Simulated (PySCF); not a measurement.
## Run report: Kr²⁺, atomic calculation

- system: Kr²⁺, configuration 1s2 2s2 2p6 3s2 3p6 3d10 4s2 4p4, multiplicity 3.
- method: unrestricted B2PLYP, aug-cc-pVQZ-DK, spin-free X2C-1e, Gaussian nucleus (PySCF)

## Input file
```python
from pyscf import gto, scf, dft, mp, cc
import basis_set_exchange as bse
mol = gto.M(atom="Kr 0 0 0", charge=2, spin=2, symmetry="D2h",
            basis=gto.basis.parse(bse.get_basis("aug-cc-pVQZ-DK", elements=["Kr"], fmt="nwchem")),
            nucmod="G")
mf = dft.UKS(mol, xc="0.53*HF + 0.47*B88, 0.73*LYP").sfx2c1e()
mf.irrep_nelec = {'Ag': (6, 6), 'B1g': (1, 1), 'B2g': (1, 1), 'B3g': (1, 1), 'B1u': (3, 2), 'B2u': (3, 3), 'B3u': (3, 2)}
mf.kernel()
```

The script is an equivalent of what the driver set up; the driver started from orbitals of its own, so the log can be shorter than this script's would be, and it computed the properties (radii, ⟨L²⟩, response) afterwards. It held the occupations shell by shell, which the script's counts by irreducible representation don't always enforce. The second-order step of the double hybrid, with the core frozen, followed the SCF and isn't in the script.

Hardware: 1 CPU thread, shared host.

## Output (extracts)
```
damping factor = 0
level_shift factor = 0
DIIS = <class 'pyscf.scf.diis.CDIIS'>
diis_start_cycle = 1
diis_space = 10
diis_damp = 0
SCF conv_tol = 1e-09
SCF conv_tol_grad = None
number electrons alpha = 18  beta = 16
XC functionals = 0.53*HF + 0.47*B88, 0.73*LYP
    A. D. Becke.,  Phys. Rev. A 38, 3098 (1988)
    C. Lee, W. Yang, and R. G. Parr.,  Phys. Rev. B 37, 785 (1988)
    B. Miehlich, A. Savin, H. Stoll, and H. Preuss.,  Chem. Phys. Lett. 157, 200 (1989)
cycle= 1 E= -2788.15531964829  delta_E= -0.00633  |g|= 0.0449  |ddm|= 0.523
cycle= 2 E= -2788.15559457876  delta_E= -0.000275  |g|= 0.0222  |ddm|= 0.137
cycle= 3 E= -2788.15564842163  delta_E= -5.38e-05  |g|= 0.00259  |ddm|= 0.0471
cycle= 4 E= -2788.15565159338  delta_E= -3.17e-06  |g|= 0.000244  |ddm|= 0.00505
cycle= 5 E= -2788.1556516079  delta_E= -1.45e-08  |g|= 1.79e-05  |ddm|= 0.000884
cycle= 6 E= -2788.15565160805  delta_E= -1.53e-10  |g|= 1.85e-06  |ddm|= 7.68e-05
converged SCF energy = -2788.15565160805  <S^2> = 2.0038  2S+1 = 3.0025323
```

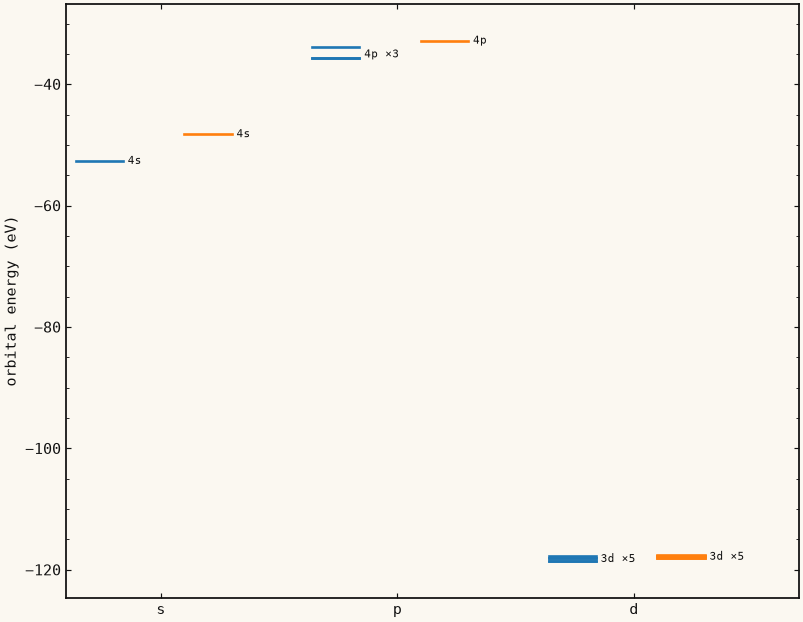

Fig. 1: Orbital energies of the mean field, from the top down to −118.6 eV, by angular momentum, α spin at the left of each column and β at the right; ×n counts the orbitals under one label. The highest filled orbital is 4p β at −32.8 eV, the lowest empty one p β at −26.1 eV.

## Summary

- outcome: converged
- total energy: −2788.1940 hartree
- mean-field energy: −2788.1557 hartree
- second-order correlation (valence shells only, unscaled; the total energy holds 0.27 of it): −0.142136 hartree
- ⟨S²⟩: 2.004
- ⟨L²⟩: 2.02
- SCF iterations: 6
- CPU time: 1.8 s (integrals apart)
